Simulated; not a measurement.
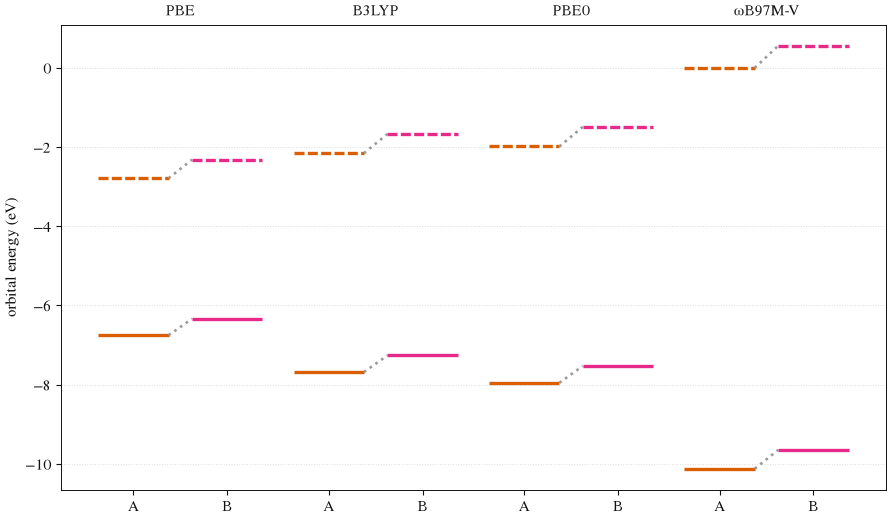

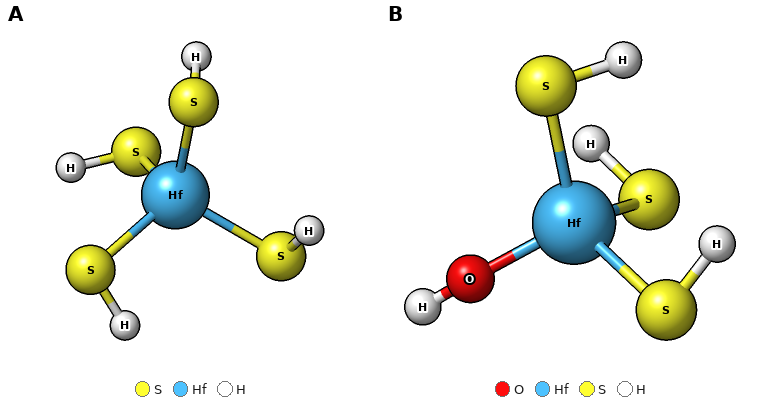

One change: A, HfH₄S₄ (SMILES [SH][Hf]([SH])([SH])[SH]), becomes B, HfH₄S₃O (SMILES [OH][Hf]([SH])([SH])[SH]). SH on Hf is replaced by OH. HOMO (solid) and LUMO (dashed) computed in def2-TZVPP at PBE0-D4/def2-TZVP geometries, both minima by their frequencies, gas phase. Empty levels above zero depend strongly on the basis.

Q: What does the change do to HOMO and LUMO?

A: PBE: the HOMO rises by 0.41 eV, the LUMO rises by 0.47 eV, and the separation goes from 3.96 to 4.02 eV. B3LYP: the HOMO rises by 0.42 eV, the LUMO rises by 0.49 eV, and the separation goes from 5.52 to 5.59 eV. PBE0: the HOMO rises by 0.43 eV, the LUMO rises by 0.50 eV, and the separation goes from 5.96 to 6.04 eV. ωB97M-V: the HOMO rises by 0.47 eV, the LUMO rises by 0.56 eV, and the separation goes from 10.12 to 10.20 eV.

Q: Do the functionals agree on the effect?

A: They agree on the direction for both levels; the HOMO shift lies between 0.41 and 0.47 eV and the LUMO shift between 0.47 and 0.56 eV, while the separations themselves differ by up to 6.2 eV between functionals.

Note: core potentials past krypton; spin-orbit coupling is left out, and with Hf it can shift these values.
